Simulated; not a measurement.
# How the atoms sit in BaPbO₃

BaPbO₃, cubic, space group Pm3̄m (No. 221), a = 4.282 Å. The picture shows the structure after relaxing cell and atoms with PBEsol.

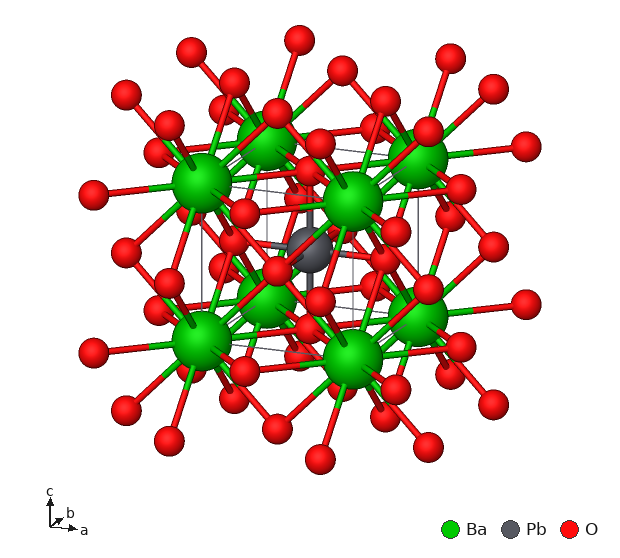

Thin lines mark the conventional cell. Atoms beyond the cell are drawn where they complete the neighbours of those inside.

**By how many O atoms is Ba surrounded, and in which shape?** Twelve O, at the corners of a regular cuboctahedron, 3.03 Å away.

**How many O atoms surround each Pb, and how are they arranged?** Six O, at the corners of a regular octahedron, 2.14 Å away.

The structure was constructed for the calculation and doesn't come from an experiment.

Cost of the run (cell relaxation, PBEsol, BaPbO3, 5 atoms, k-mesh 8×8×8, cutoff 420 eV): 5.9 s of wall time on 4 threads of Arm Neoverse V1, shared host.
